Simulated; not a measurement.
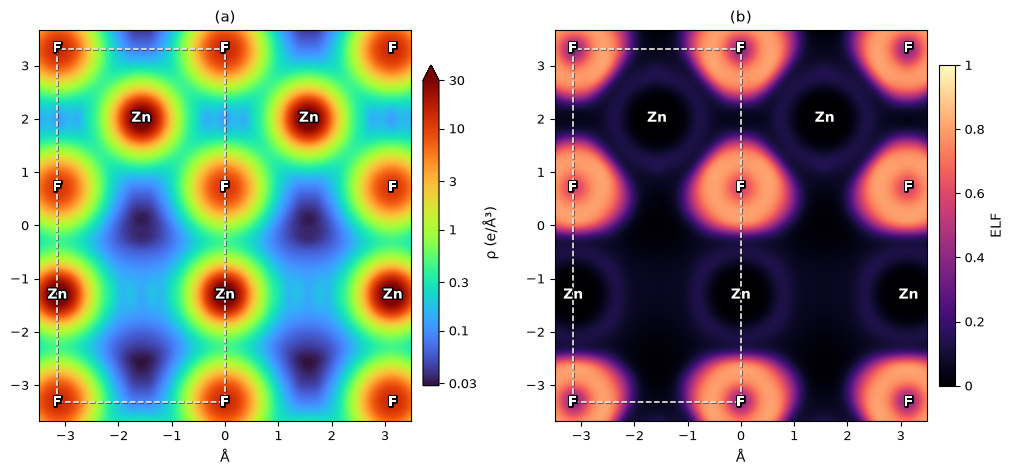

*ZnF₂. (a) valence charge density (pseudo); (b) electron localisation function on the (110) plane of the conventional cell.*

Space group Pnnm; a generated structure, not necessarily the stable one; computed pressure about 5 GPa in this cell.

Level of theory: DFT PBE, scalar-relativistic, plane waves, PAW.

```
CELL_PARAMETERS angstrom
4.64586 0.00000 0.00000
0.00000 4.74484 0.00000
0.00000 0.00000 3.14764
ATOMIC_POSITIONS crystal
Zn 0.00000 0.00000 0.00000
Zn 0.50000 0.50000 0.50000
F 0.28721 0.31848 0.00000
F 0.21279 0.81848 0.50000
F 0.71279 0.68152 0.00000
F 0.78721 0.18152 0.50000
```

Q: What do the fields say about this system?

A: The plane passes through Zn and F nuclei. Zn–F (2.02 Å): ρ is about 0.46 e/Å³ halfway; the ELF peaks at about 0.80 in the valence shell of F, 0.6 Å from its nucleus, and is about 0.15 at the midpoint: no shared electron pair shows on this line. Between the atoms the lowest density in this plane is 0.03 e/Å³.

Q: Does the calculation make it a metal, or give it a gap?

A: It is gapped, with a Kohn–Sham gap of 3.6 eV on the k-point mesh, an upper bound to the gap of this method.

The PBE cell relaxation behind this (6 atoms in its input) took 68 s of wall time on 2 threads of AMD EPYC (Zen 3), with a peak memory of 0.46 GiB. The command was `dft run input.yaml --threads 2 --pin off --max-ram 5120MiB --backend cpu --events-out ev --progress --plain --runs-dir out`. The host was shared, and the program was a development build.
